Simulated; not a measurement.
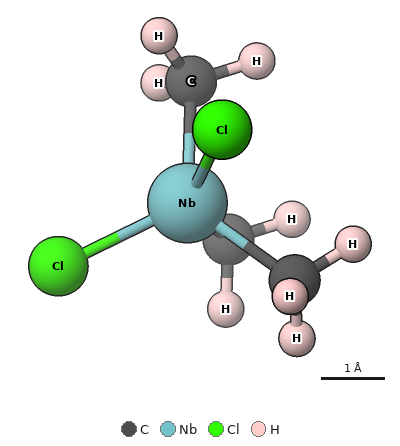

The starting structure (ball-and-stick view, seen at an oblique angle). Sticks mark near contacts. Bond lengths as drawn: Cl–Nb 2.30 to 2.34 Å, C–H 1.11 Å and C–Nb 2.17 Å.

# Geometry relaxation, with input and output: C$_{3}$H$_{9}$Cl$_{2}$Nb (part 1 of 2)

System: C$_{3}$H$_{9}$Cl$_{2}$Nb, SMILES [CH3][Nb]([CH3])([CH3])([Cl])[Cl].
Method: RKS PBE0-D4/def2-TZVP.

The input
```yaml
crystal:
  periodic: [false, false, false]
  atoms:
    - { symbol: C, position_ang: [-1.58738693, -0.73466603, -1.57323959] }
    - { symbol: Nb, position_ang: [-0.038723, -0.02073594, -0.22344238] }
    - { symbol: C, position_ang: [0.99179383, -1.68359466, -1.15616515] }
    - { symbol: C, position_ang: [-0.59059188, 1.8412874, -1.18239401] }
    - { symbol: Cl, position_ang: [-0.99796208, -0.42572104, 1.8242855] }
    - { symbol: Cl, position_ang: [2.09968293, 0.92746519, -0.05921319] }
    - { symbol: H, position_ang: [-2.50726425, -0.14015438, -1.38296704] }
    - { symbol: H, position_ang: [-1.79180311, -1.79088029, -1.28989224] }
    - { symbol: H, position_ang: [-1.35729777, -0.6988855, -2.65659697] }
    - { symbol: H, position_ang: [1.87722549, -1.92671075, -0.53212138] }
    - { symbol: H, position_ang: [1.34250411, -1.38412813, -2.16687401] }
    - { symbol: H, position_ang: [0.34641994, -2.57950343, -1.24930034] }
    - { symbol: H, position_ang: [-1.6912927, 1.97269139, -1.20170416] }
    - { symbol: H, position_ang: [-0.13249409, 2.67579779, -0.61186917] }
    - { symbol: H, position_ang: [-0.20818049, 1.86880839, -2.22460587] }
basis:
  gaussian: { orbitals: def2-TZVP }
hamiltonian:
  xc: pbe0
  dispersion: d4
relax:
  f_tol: 0.004
  max_steps: 150
```

Hardware: 4 threads of Arm Neoverse N1, 98 GiB of memory available, shared host.

Run as:
```bash
dft run input.yaml --threads 4 --pin off --max-ram 10240MiB --backend cpu --events-out ev --progress --plain --runs-dir out
```

The program's output
```
The last accepted step is kept in [file] (removed where the run ends without a failure and the disk answers)
Engine: dft, aarch64-unknown-linux-gnu
Functional definition: PBE0
  parameter a = 0.25
  parameter kappa = 0.804
  parameter beta = 0.06672455060314922
  exchange = (1 - a)*pbe_x(kappa = kappa, mu = beta*pi^2/3) + a*exact_x
  correlation = pbe_c(beta = beta)
1843 factors; their error is unknown
mean field evaluation 1: about -29826.9024 eV, gradient 9.0e1 eV
mean field evaluation 2: about -29749.3219 eV, gradient 2.0e2 eV
mean field evaluation 4: about -29843.7370 eV, gradient 3.0e1 eV
mean field evaluation 8: about -29845.8828 eV, gradient 2.0e-1 eV
mean field evaluation 16: about -29845.9589 eV, gradient 3.6e-3 eV
mean field -29845.95890726 eV, -1096.8187595242 hartree, gradient 3.4e-5 eV, S^2 0.000000; 0 other end points of the search recorded, 0 dependent functions left out
the calculation of the forces begins
reference -29845.95895281 eV, -1096.8187611981 hartree; 37, 37 occupied and 224, 224 virtual orbitals, 1843 factors
relax step   1: F+E_penalty+E_count = -29846.30306156 eV  Δ(F+E_penalty+E_count) = +0.000e0 eV  max|allowed force component| = 5.498e-1 eV/Å  Δτ_max = 0.0000 Å  (34 SCF iters, accepted)
these checks for a lower state are left out or cut short: starts, cluster_reference, orbital_swaps, neighbouring_geometries, increment
1843 factors; their error is unknown
mean field -29846.00221599 eV, -1096.8203510908 hartree, gradient 1.3e-5 eV, S^2 0.000000; 0 other end points of the search recorded, 0 dependent functions left out
[... from here on the field's lines of each further geometry are left out, up to the last ...]
relax step   2: F+E_penalty+E_count = -29846.35206363 eV  Δ(F+E_penalty+E_count) = -4.900e-2 eV  max|allowed force component| = 2.541e-1 eV/Å  Δτ_max = 0.0547 Å  (36 SCF iters, accepted)
relax step   3: F+E_penalty+E_count = -29846.35922710 eV  Δ(F+E_penalty+E_count) = -7.163e-3 eV  max|allowed force component| = 1.499e-1 eV/Å  Δτ_max = 0.0395 Å  (35 SCF iters, accepted)
relax step   4: F+E_penalty+E_count = -29846.36026360 eV  Δ(F+E_penalty+E_count) = -1.036e-3 eV  max|allowed force component| = 3.107e-2 eV/Å  Δτ_max = 0.0189 Å  (37 SCF iters, accepted)
relax step   5: F+E_penalty+E_count = -29846.36052505 eV  Δ(F+E_penalty+E_count) = -2.614e-4 eV  max|allowed force component| = 2.028e-2 eV/Å  Δτ_max = 0.0123 Å  (37 SCF iters, accepted)
relax step   6: F+E_penalty+E_count = -29846.36068849 eV  Δ(F+E_penalty+E_count) = -1.634e-4 eV  max|allowed force component| = 1.177e-2 eV/Å  Δτ_max = 0.0105 Å  (38 SCF iters, accepted)
relax step   7: F+E_penalty+E_count = -29846.36070805 eV  Δ(F+E_penalty+E_count) = -1.956e-5 eV  max|allowed force component| = 1.271e-2 eV/Å  Δτ_max = 0.0191 Å  (36 SCF iters, accepted)
relax step   8: F+E_penalty+E_count = -29846.36084478 eV  Δ(F+E_penalty+E_count) = -1.367e-4 eV  max|allowed force component| = 8.636e-3 eV/Å  Δτ_max = 0.0088 Å  (38 SCF iters, accepted)
relax step   9: F+E_penalty+E_count = -29846.36092174 eV  Δ(F+E_penalty+E_count) = -7.696e-5 eV  max|allowed force component| = 2.357e-3 eV/Å  Δτ_max = 0.0099 Å  (38 SCF iters, accepted)
relax step  10: F+E_penalty+E_count = -29846.36094978 eV  Δ(F+E_penalty+E_count) = -2.804e-5 eV  max|allowed force component| = 3.713e-3 eV/Å  Δτ_max = 0.0116 Å  (38 SCF iters, accepted)
relax step  11: F+E_penalty+E_count = -29846.36095539 eV  Δ(F+E_penalty+E_count) = -5.611e-6 eV  max|allowed force component| = 3.779e-3 eV/Å  Δτ_max = 0.0045 Å  (38 SCF iters, accepted)
the calculation of the forces begins
reference -29846.01295133 eV, -1096.8207456071 hartree; 37, 37 occupied and 224, 224 virtual orbitals, 1843 factors
relax step  12: F+E_penalty+E_count = -29846.36095140 eV  Δ(F+E_penalty+E_count) = +3.994e-6 eV  max|allowed force component| = 3.357e-3 eV/Å  Δτ_max = 0.0042 Å  (38 SCF iters, accepted)
```

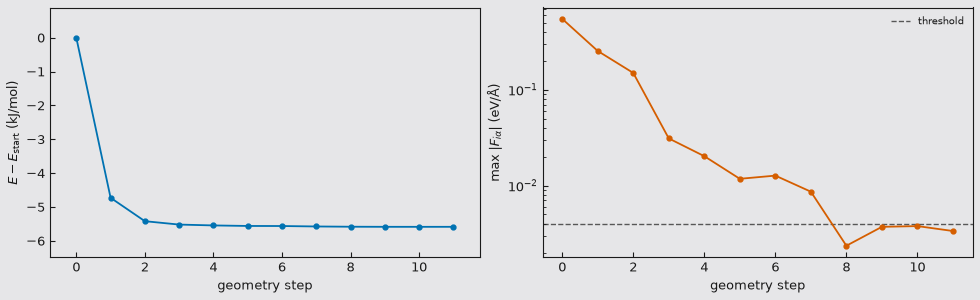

Progress of the relaxation, step by step (the first geometry is step 0 here and step 1 in the log).

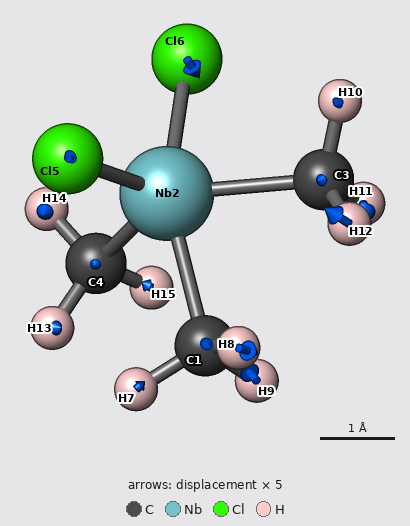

The starting structure with the displacements as blue arrows, magnified 5 times (ball-and-stick view, seen at a tilt). The two geometries are laid on each other by the best rigid fit. The largest move after the best rigid fit is that of H12, 0.10 Å. By element the largest moves are H 0.10 Å, Cl 0.08 Å, C 0.04 Å, Nb 0.01 Å. Distances before and after: Nb2–Cl5 2.297 → 2.274 Å, Nb2–Cl6 2.345 → 2.325 Å, C1–H7 1.112 → 1.095 Å, Nb2–C3 2.167 → 2.151 Å. Among the angles that change: C1–Nb2–Cl6 145.6° → 143.4°. After 11 geometry steps the energy has fallen by 5.59 kJ/mol. The largest force component goes from 0.55 to 0.0034 eV/Å. (Atoms are counted from 1 in the order of the input.)

```
1843 factors; their error is unknown
mean field -29846.01290628 eV, -1096.8207439517 hartree, gradient 3.4e-5 eV, S^2 0.000000; 1 other end points of the search recorded, 0 dependent functions left out
the calculation of the forces begins
reference -29846.01295133 eV, -1096.8207456071 hartree; 37, 37 occupied and 224, 224 virtual orbitals, 1843 factors
Total energy: -29846.36099644 eV, -1096.8335360292 hartree
Atom 0 at    -1.560798    -0.717333    -1.588498 Å, force     0.000630    -0.001813     0.000988 eV/Å
Atom 1 at    -0.029630    -0.018401    -0.228702 Å, force     0.000309     0.001383     0.003357 eV/Å
Atom 2 at     0.972112    -1.691593    -1.135934 Å, force    -0.000765     0.001566    -0.000712 eV/Å
Atom 3 at    -0.605441     1.826991    -1.171685 Å, force     0.002450    -0.000893     0.000607 eV/Å
Atom 4 at    -0.965305    -0.416984     1.804832 Å, force     0.000398     0.000049    -0.001363 eV/Å
Atom 5 at     2.090073     0.931956    -0.133939 Å, force    -0.001656     0.002048    -0.000421 eV/Å
Atom 6 at    -2.476473    -0.152094    -1.386840 Å, force     0.000442    -0.001434    -0.000106 eV/Å
Atom 7 at    -1.750713    -1.773360    -1.370966 Å, force     0.000104    -0.000945    -0.000072 eV/Å
Atom 8 at    -1.311920    -0.616277    -2.646127 Å, force     0.000191     0.000140    -0.000927 eV/Å
Atom 9 at     1.866293    -1.901349    -0.542162 Å, force    -0.001153    -0.000047     0.000247 eV/Å
Atom 10 at     1.277927    -1.452110    -2.158027 Å, force    -0.000089    -0.000208    -0.000723 eV/Å
Atom 11 at     0.326890    -2.571682    -1.151095 Å, force    -0.001541    -0.001721    -0.000674 eV/Å
Atom 12 at    -1.691614     1.929991    -1.198426 Å, force    -0.000290     0.000972     0.000035 eV/Å
Atom 13 at    -0.172826     2.643940    -0.587277 Å, force     0.000785     0.000640     0.000679 eV/Å
Atom 14 at    -0.213945     1.879373    -2.191254 Å, force     0.000185     0.000262    -0.000913 eV/Å
Dipole moment:    -0.239094    -0.109272    -0.207855 e Å
```

Trajectory as extended XYZ (Å, eV, eV/Å), 12 frames, from step=1 to step=12
```
15
Properties=species:S:1:pos:R:3:forces:R:3 step=1 energy=-29846.30306
C    -1.5874   -0.7347   -1.5732   -0.2377  -0.1065  -0.1883
Nb   -0.0387   -0.0207   -0.2234   -0.0262  -0.0100   0.0675
C     0.9918   -1.6836   -1.1562    0.1308  -0.2191  -0.1427
C    -0.5906    1.8413   -1.1824   -0.0964   0.2633  -0.1367
Cl   -0.9980   -0.4257    1.8243    0.1760   0.0731  -0.3722
Cl    2.0997    0.9275   -0.0592   -0.2715  -0.1204  -0.0454
H    -2.5073   -0.1402   -1.3830    0.4299  -0.2821  -0.0892
H    -1.7918   -1.7909   -1.2899    0.0939   0.4860  -0.1321
H    -1.3573   -0.6989   -2.6566   -0.0927  -0.0049   0.5498
H     1.8772   -1.9267   -0.5321   -0.4145   0.1285  -0.2987
H     1.3425   -1.3841   -2.1669   -0.1585  -0.1417   0.4900
H     0.3464   -2.5795   -1.2493    0.2990   0.4570   0.0552
H    -1.6913    1.9727   -1.2017    0.5319  -0.0959   0.0123
H    -0.1325    2.6758   -0.6119   -0.1977  -0.4121  -0.2712
H    -0.2082    1.8688   -2.2246   -0.1663  -0.0153   0.5015
15
Properties=species:S:1:pos:R:3:forces:R:3 step=2 energy=-29846.35206
C    -1.5660   -0.7220   -1.5652   -0.2367  -0.1290  -0.1821
Nb   -0.0407   -0.0209   -0.2205    0.0772   0.0333  -0.0022
C     0.9691   -1.6623   -1.1540    0.1242  -0.2461  -0.0890
C    -0.5881    1.8106   -1.1824   -0.1191   0.2541  -0.0867
Cl   -0.9833   -0.4196    1.8012   -0.0726  -0.0311   0.1534
Cl    2.0757    0.9175   -0.0808    0.1187   0.0575   0.0080
H    -2.4837   -0.1457   -1.3771    0.1311  -0.0858  -0.0335
H    -1.7615   -1.7741   -1.3057    0.0153   0.1611  -0.0518
H    -1.3231   -0.6639   -2.6322   -0.0458  -0.0097   0.1571
H     1.8511   -1.9034   -0.5455   -0.1188   0.0215  -0.0917
H     1.3069   -1.3747   -2.1593   -0.0516  -0.0390   0.1497
H     0.3208   -2.5425   -1.2310    0.1194   0.1156   0.0080
H    -1.6785    1.9243   -1.2105    0.1717   0.0067  -0.0037
H    -0.1458    2.6391   -0.6138   -0.0639  -0.1040  -0.0868
H    -0.1984    1.8387   -2.2091   -0.0491  -0.0052   0.1513
15
Properties=species:S:1:pos:R:3:forces:R:3 step=3 energy=-29846.35923
C    -1.5724   -0.7246   -1.5754   -0.0460  -0.0323  -0.0327
Nb   -0.0367   -0.0204   -0.2298   -0.0169  -0.0155   0.1499
C     0.9764   -1.6789   -1.1462    0.0377  -0.0235  -0.0574
C    -0.5954    1.8249   -1.1750   -0.0125   0.0397  -0.0608
Cl   -0.9816   -0.4204    1.7985    0.0015   0.0000   0.0042
Cl    2.0842    0.9235   -0.0913    0.0157   0.0117  -0.0138
H    -2.4831   -0.1467   -1.3862    0.0080   0.0099   0.0015
H    -1.7746   -1.7713   -1.3208    0.0206   0.0050   0.0015
H    -1.3335   -0.6656   -2.6381    0.0127   0.0105  -0.0066
H     1.8651   -1.9034   -0.5492   -0.0138   0.0121   0.0078
H     1.2984   -1.3979   -2.1534    0.0056  -0.0109  -0.0085
H     0.3437   -2.5657   -1.2087   -0.0265   0.0167   0.0083
H    -1.6797    1.9463   -1.2068    0.0004  -0.0240   0.0071
H    -0.1520    2.6476   -0.6077    0.0102  -0.0120   0.0115
H    -0.2041    1.8536   -2.1960    0.0032   0.0125  -0.0119
```

The PBE0-D4/def2-TZVP relaxation behind this (15 atoms in its input) took 3 min of wall time on 4 threads of Arm Neoverse N1. The machine was shared, and the program was a development build.
